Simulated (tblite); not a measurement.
## Frequency calculation, with input and output: C₅H₁₀ClOSi

System: C₅H₁₀ClOSi, multiplicity 2.
Method: GFN2-xTB harmonic vibrations, gas phase (tblite 0.8.0).

It belongs to a series of runs on one base structure; here: H removed from Si.

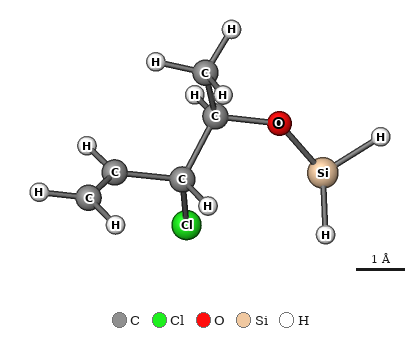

The structure (ball-and-stick view, seen at a tilt). Bond lengths as drawn: C–C 1.32 to 1.53 Å, C–Cl 1.80 Å, C–H 1.08 to 1.10 Å, C–O 1.38 Å, H–Si 1.45 to 1.46 Å and O–Si 1.64 Å.

**Input file**
```
{"job": {"kind": "ir", "xc": "GFN2-xTB", "basis": "xTB"}, "charge": 0, "multiplicity": 2}
C      2.752626    -0.434251    -0.340357
C      1.535122    -0.945426    -0.346879
C      0.310004    -0.165264    -0.673059
Cl    -0.350232    -0.811483    -2.213415
C     -0.779578    -0.275349     0.401751
C     -0.201741     0.091825     1.769864
O     -1.849753     0.562010     0.149428
Si    -2.709270     0.939420    -1.192548
H      2.932672     0.605409    -0.558616
H      3.617593    -1.032879    -0.113219
H      1.368480    -1.993261    -0.137829
H      0.538498     0.887691    -0.854955
H     -1.136967    -1.318348     0.424768
H      0.579644    -0.604882     2.058699
H      0.209543     1.097892     1.736859
H     -0.998880     0.067987     2.508201
H     -1.960033     1.813828    -2.089966
H     -3.866490     1.521398    -0.540384
```

The first line tells a small driver script what to run in tblite; the rest is the geometry in Å.

Run on 1 CPU thread, shared host.

Launch command:
```bash
OMP_NUM_THREADS=1 python <driver script> task.json out
```

**The program's output**
```
mode    cm-1     km/mol
  1      38.4      0.82
  2      67.3      1.24
  3      81.2      0.80
  4     130.2      4.56
  5     181.9      0.02
  6     200.8      0.68
  7     209.0      2.01
  8     257.3      1.64
  9     269.3      2.12
 10     303.9      1.01
 11     424.5      2.45
 12     437.0      1.33
 13     476.6      2.99
 14     609.4     82.25
 15     619.2     22.32
 16     649.1     62.95
 17     744.5     56.15
 18     765.2      1.32
 19     768.9    214.92
 20     896.2      5.72
 21     909.1      5.86
 22     953.4      4.31
 23    1012.6     56.53
 24    1020.3     17.82
 25    1091.3      7.87
 26    1116.0     18.69
 27    1136.0      1.72
 28    1172.2    155.76
 29    1196.0     47.16
 30    1220.6     27.28
 31    1289.2      3.32
 32    1301.8      2.97
 33    1322.8     15.29
 34    1395.0      8.85
 35    1408.9      1.05
 36    1473.1      3.37
 37    1488.7      3.94
 38    1705.6      3.75
 39    2255.4    338.51
 40    2357.2    366.57
 41    2840.4     46.53
 42    2954.3     13.78
 43    3039.4     18.26
 44    3047.7     11.18
 45    3048.9     23.41
 46    3071.2     12.63
 47    3104.7     12.52
 48    3135.1     28.80
```

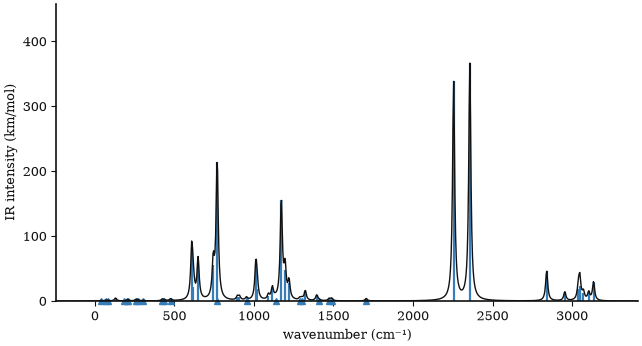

Harmonic infrared spectrum, unscaled: sticks (degenerate modes added up, dark ones marked on the axis) with a Lorentzian envelope of 16 cm⁻¹ full width, scaled to the tallest stick. 48 modes from 38 to 3135 cm⁻¹, none imaginary. The strongest line is at 2357 cm⁻¹ (367 km/mol).

**Results in brief**

| quantity | value |
| --- | --- |
| outcome | converged |
| total energy | −710.6024 eV |
| zero-point energy | 84.6260 kcal/mol |
| wall time | 0.62 s |
| peak memory | 0.18 GiB |

Hardware used: one thread of Arm Neoverse V2. The machine was shared with other jobs.
